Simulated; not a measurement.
# NbB₂/ScN/NbB₂, plane by plane

A film of ScN between NbB₂ on both sides, with empty space beyond the electrodes. The picture shows the structure after relaxing the atoms with PBE.

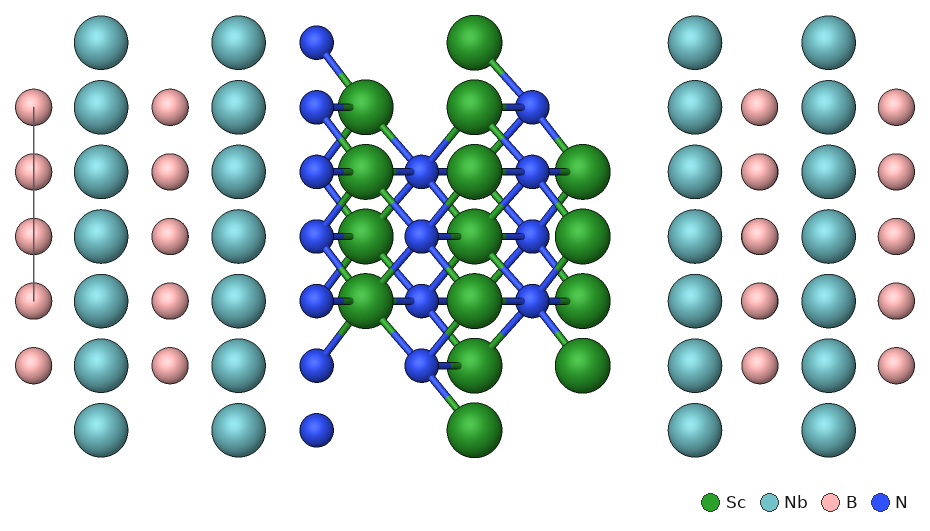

ScN has the rock-salt structure here. Left to right the picture shows four planes of NbB₂, six planes that each hold Sc or N, and four planes of NbB₂. From its first to its last plane the ScN film measures 6.40 Å. Next to it the electrodes' nearest planes stand 1.88 Å away on the left and 2.70 Å on the right. To share one net in the plane, the materials are stretched (+) or compressed (−) along the interface: ScN by −2.7 %.

```
plane  atoms  distance to the next (Å)
    1    2 B                      1.62
    2   1 Nb                      1.66
    3    2 B                      1.65
    4   1 Nb                      1.88
    5    1 N                      1.18
    6   1 Sc                      1.35
    7    1 N                      1.27
    8   1 Sc                      1.39
    9    1 N                      1.21
   10   1 Sc                      2.70
   11   1 Nb                      1.56
   12    2 B                      1.66
   13   1 Nb                      1.63
   14    2 B
```

The run (relaxation of atoms, PBE, Sc3Nb4B8N3, 18 atoms, k-mesh 8×8×1, cutoff 420 eV) took 50 s on 4 threads of Arm Neoverse V1, shared host.
